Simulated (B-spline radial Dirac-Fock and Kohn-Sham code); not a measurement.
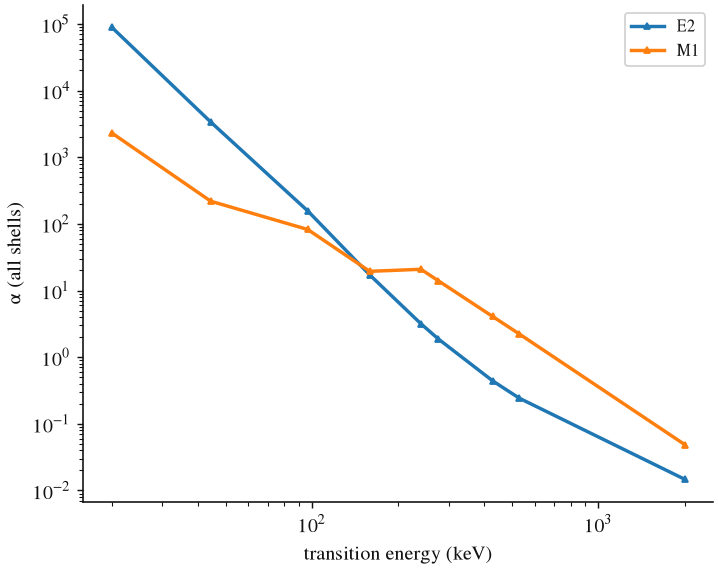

Total internal conversion coefficients against transition energy, at the marked points and joined by straight lines (also across edges). The total sums all shells and leaves out internal pair formation. Species: tennessine (Z = 117). Level of theory: a Dirac–Hartree–Slater potential of the neutral atom, no hole, surface-current nucleus; calculated with a B-spline radial atomic code.

E2 goes from 89000 at 20.0 keV to 0.0147 at 2000 keV; M1 goes from 2310 at 20.0 keV to 0.0489 at 2000 keV.
